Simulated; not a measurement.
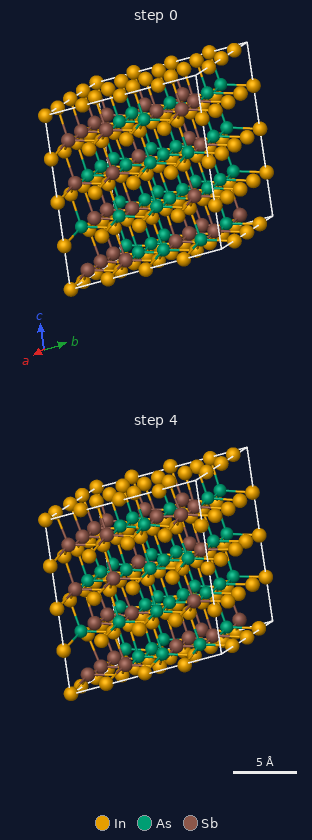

The structure of a crystal of In64As36Sb28 (a generated structure, set up in P1) before (top) and after (bottom) a relaxation, at one scale.

Style: ball-and-stick. Shown: the cell of the calculation, slightly off an axis.

Theory: DFT, PBEsol, PAW, plane waves. (plane-wave cutoff 420 eV; k-point mesh 1 × 1 × 1; mesh shifted by (0.5, 0.5, 0.5); no spin polarisation; cell relaxed at fixed shape; force threshold 0.03 eV/Å; at most 80 steps)

What changed between the two?

The largest move relative to the cell is that of an In atom, 0.24 Å roughly along [1 −1 1]. Largest moves by element: In 0.24 Å, As 0.14 Å, Sb 0.13 Å. Cell: a = b = c 17.756 → 17.748 Å (0.0 %). Volume −0.1 %. Near-neighbour distances that change, for instance: As–In 2.789 → 2.645 Å, In–Sb 2.665 → 2.806 Å, In–Sb 2.679 → 2.818 Å, As–In 2.748 → 2.623 Å. Bond angles that change, for instance: As–In–As 108.8° → 117.2°, As–In–As 108.3° → 116.0°, As–In–As 108.6° → 115.9°. The space group stays P1 (No. 1). After 4 geometry steps the energy has fallen by 4.738 eV per cell of the calculation. Largest force component: 1.6 eV/Å at the start, 0.019 eV/Å at the end. The pressure goes from 0.43 to 0.00 GPa.

Cost: the run behind this (128 atoms in its input) took 11 s on one NVIDIA GB200 GPU, with 8 threads of Arm Neoverse V2. Command: `dft run in.yaml --threads 8 --pin off --max-ram 118750MiB --runs-dir r --events-out ev --progress --plain --backend cuda --devices 0, --max-vram 170GiB`. The host was shared, and the program was a development build.
